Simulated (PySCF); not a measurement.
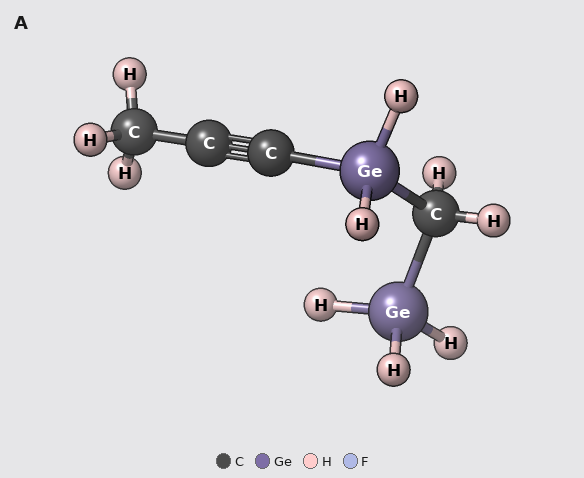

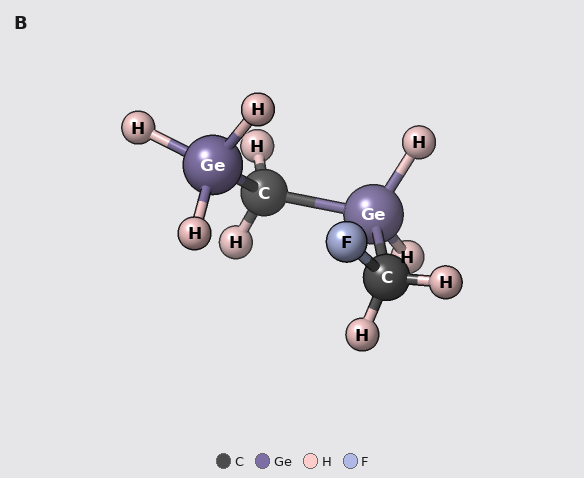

Two related species, optimised with GFN2-xTB; properties computed with PySCF 2.14.0. Both: charge 0, singlet.

### Identify both.

A is C4H10Ge2, B is C2H9FGe2.

Compare them. With CAM-B3LYP/def2-SVPD: dipole moment (D), HOMO–LUMO gap (eV), HOMO energy (Kohn–Sham orbital) (eV), lowest vertical singlet excitation (eV), mean static polarisability (bohr³).

```
                               quantity      A      B
                      dipole moment (D)   0.94   1.91
                     HOMO–LUMO gap (eV)   9.75  10.53
   HOMO energy (Kohn–Sham orbital) (eV)  −8.84  −9.61
lowest vertical singlet excitation (eV)   6.16   7.61
     mean static polarisability (bohr³)  107.4   85.9
```

Each is one conformer, and no frequency run is at hand to confirm it as a minimum.

The geometry is semi-empirical. Around Ge such bond lengths and angles can be off by a tenth of an ångström or more and by several degrees, and values that hang on the shape move with them.

Of two timed runs behind this (TDDFT CAM-B3LYP/def2-SVPD; inputs of 14 to 16 atoms), the shorter took 1.8 min of wall time and the longer 2.2 min, on one thread of Arm Neoverse N1. The hosts were shared with other jobs.
